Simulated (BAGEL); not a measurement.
# AlClH2O (SMILES [OH][AlH][Cl]): a chain of runs

Aim: a single-point energy (HF/3-21G), then the energy (NEVPT2(2,2)/3-21G) of AlClH2O. 

The calculation is run with BAGEL 1.2.2.

## (1) The structure to begin with

AlClH2O has 5 atoms, charge 0, and is taken as a singlet. As SMILES, `[OH][AlH][Cl]`. The start is not the relaxed shape.

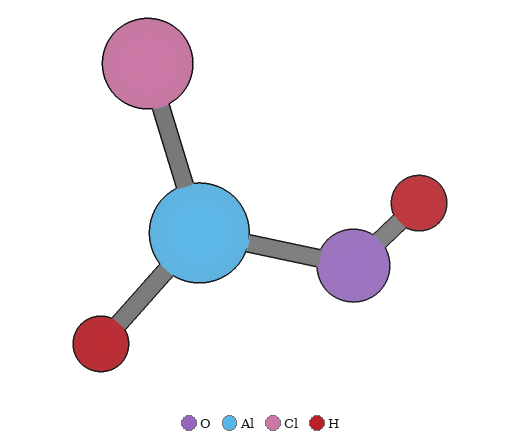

The structure, seen from a chosen angle (oxygen purple, aluminium blue, chlorine pink, hydrogen red).

## (2) The energy at HF/3-21G (density fitting with svp-jkfit) (run 1)

File job.json:

```json
{ "bagel" : [

{
  "title" : "molecule",
  "basis" : "3-21g",
  "df_basis" : "svp-jkfit",
  "angstrom" : true,
  "geometry" : [
    { "atom" : "O", "xyz" : [      -1.041699,       0.179840,      -0.461862 ] },
    { "atom" : "Al", "xyz" : [       0.499401,      -0.006160,       0.190038 ] },
    { "atom" : "Cl", "xyz" : [       1.114900,      -1.725400,       0.662800 ] },
    { "atom" : "H", "xyz" : [      -1.651099,      -0.540160,      -0.616962 ] },
    { "atom" : "H", "xyz" : [       1.401901,       1.253940,       0.394738 ] }
  ]
},

{
  "title" : "hf"
},

{
  "title" : "print",
  "file" : "orbitals.molden",
  "orbitals" : true
}

]}
```

Launch:

```console
BAGEL_NUM_THREADS=1 BAGEL job.json > job.out
```

What it wrote:

```text
* using 1 threads per process

  ===============================================================
  ===============================================================

  *** Geometry ***

  { "atom" : "O", "xyz" : [     -1.968526,      0.339848,     -0.872793 ] },
  { "atom" : "Al", "xyz" : [      0.943731,     -0.011641,      0.359120 ] },
  { "atom" : "Cl", "xyz" : [      2.106856,     -3.260533,      1.252510 ] },
  { "atom" : "H", "xyz" : [     -3.120125,     -1.020754,     -1.165889 ] },
  { "atom" : "H", "xyz" : [      2.649209,      2.369603,      0.745947 ] },

  Number of auxiliary basis functions:      369

  Since a DF basis is specified, we compute 2- and 3-index integrals:
    o Being stored without compression. Storage requirement is 0.004 GB

  Number of basis functions:       39
  Number of electrons      :       40

    * METHOD: MOLECULE                             0.09

  *** RHF ***

  === Nuclear Repulsion ===
   137.1248283265

      * DIIS with orbital gradients will be used.

  === RHF iteration (3-21g) ===
      0       -773.44464180          0.03361111           0.02
      1       -773.53314915          0.02138266           0.02
      2       -773.57772352          0.00144319           0.02
      3       -773.57819118          0.00030812           0.02
      4       -773.57822620          0.00006238           0.02
      5       -773.57822760          0.00001321           0.02
      6       -773.57822766          0.00000292           0.02
      7       -773.57822766          0.00000065           0.02
      8       -773.57822766          0.00000027           0.02
      9       -773.57822766          0.00000007           0.02
     10       -773.57822766          0.00000002           0.02
     11       -773.57822766          0.00000001           0.02
    * SCF iteration converged.

    * Permanent dipole moment:
           (    0.344088,     0.077935,     0.129716) a.u.

    * METHOD: HF                                   0.32

    * METHOD: PRINT                                0.00

  ===============================================================
```

It took 0.69 s on 1 thread of Intel Xeon Platinum 8488C (Sapphire Rapids), shared host; peak memory 0.14 GiB.

## (3) A single-point energy at NEVPT2(2,2)/3-21G (density fitting with svp-jkfit, 2 states averaged) (run 2)

File input.json:

```json
{ "bagel": [

{
  "title": "molecule",
  "basis": "3-21g",
  "df_basis": "svp-jkfit",
  "angstrom": true,
  "geometry": [
    { "atom": "O", "xyz": [   -1.041699,    0.179840,   -0.461862 ] },
    { "atom": "Al", "xyz": [    0.499401,   -0.006160,    0.190038 ] },
    { "atom": "Cl", "xyz": [    1.114900,   -1.725400,    0.662800 ] },
    { "atom": "H", "xyz": [   -1.651099,   -0.540160,   -0.616962 ] },
    { "atom": "H", "xyz": [    1.401901,    1.253940,    0.394738 ] }
  ]
},
{ "title": "hf" },
{ "title": "casscf", "nstate": 2, "nact": 2, "nclosed": 19, "active": [13, 22], "maxiter": 200, "natocc": true },
{ "title": "nevpt2", "nstate": 2, "nact": 2, "nclosed": 19, "active": [13, 22], "maxiter": 200, "natocc": true, "ncore": 11 }

]}
```

Launch:

```console
BAGEL_NUM_THREADS=1 BAGEL input.json > input.out
```

What it wrote:

```text
* using 1 threads per process

  ===============================================================
  ===============================================================

  *** Geometry ***

  { "atom" : "O", "xyz" : [     -1.968526,      0.339848,     -0.872793 ] },
  { "atom" : "Al", "xyz" : [      0.943731,     -0.011641,      0.359120 ] },
  { "atom" : "Cl", "xyz" : [      2.106856,     -3.260533,      1.252510 ] },
  { "atom" : "H", "xyz" : [     -3.120125,     -1.020754,     -1.165889 ] },
  { "atom" : "H", "xyz" : [      2.649209,      2.369603,      0.745947 ] },

  Number of auxiliary basis functions:      369

  Since a DF basis is specified, we compute 2- and 3-index integrals:
    o Being stored without compression. Storage requirement is 0.004 GB

  Number of basis functions:       39
  Number of electrons      :       40

    * METHOD: MOLECULE                             0.08

[... 13 lines left out ...]
    * SCF iteration converged.
[... 1 line left out ...]
    * Permanent dipole moment:
[... 27 lines left out ...]
    * Second-order optimization converged. *
[... 1 line left out ...]
     guess   0:   closed 1.                   open ..
     guess   1:   closed ..                   open 11

  === FCI iteration ===

      0  0      -773.56791138     6.36e-03      0.00
      0  1      -772.58791148     2.43e-04      0.00

      1  0 *    -773.56798407     2.30e-16      0.00
      1  1 *    -772.58791167     6.29e-16      0.00

     * ci vector, state   0, <S^2> = 0.0000
       2.     0.9976624827

     * ci vector, state   1, <S^2> = 0.0000
       ab     0.7054654973
       ba     0.7054654973
       2.     0.0680934050

    * METHOD: CASSCF                               0.42

    * freezing 11 orbitals

  === DF-NEVPT2 calculation ===

    * 3-index integral transformation done
    * assembly done

      NEVPT2 state 0 correlation energy:   -0.2059610917      0.01

          (+0)     -0.1637520183
          (+0)'    -0.0137050049
          (+1)     -0.0138249246
          (+1)'    -0.0011458765
          (+2)     -0.0008869803
          (-1)     -0.0099179998
          (-1)'    -0.0012180761
          (-2)     -0.0015102112

      NEVPT2 state 0 total energy:       -773.7739451654

    * METHOD: NEVPT2                               0.04

  ===============================================================
```

Run time: 1.1 s. Hardware: 1 thread of Intel Xeon Platinum 8488C (Sapphire Rapids), shared host; peak memory 0.14 GiB.

## (4) Outcome

```
                                  quantity          value
             run 1, HF/3-21G: total energy  -773.57823 Eh
            run 1, HF/3-21G: dipole moment         0.96 D
              run 1, HF/3-21G: HOMO energy      -12.46 eV
              run 1, HF/3-21G: LUMO energy        2.22 eV
            run 1, HF/3-21G: HOMO–LUMO gap       14.69 eV
run 2, NEVPT2(2,2)/3-21G: energy of root 0  -773.77395 Eh
```
